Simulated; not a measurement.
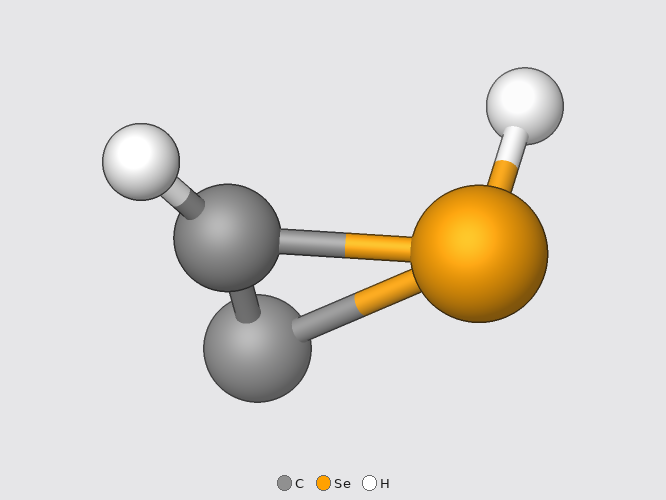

The computed structure is the end point of a PBE0-D4/def2-TZVP optimisation. No frequency run is at hand to confirm it as a minimum. Method: RKS PBE0-D4/def2-TZVPP.

Predict the main results.

The species is C₂H₂Se.
- HOMO energy (Kohn–Sham orbital): −7.28 eV
- LUMO energy (Kohn–Sham orbital): −0.90 eV
- HOMO–LUMO gap: 6.38 eV

Cost: the PBE0-D4/def2-TZVPP run behind this (5 atoms in its input) needed 3.4 s (wall time) on 2 threads of Intel Xeon at 2.5 GHz. The host was shared, so the time is rough. The program was a development build.
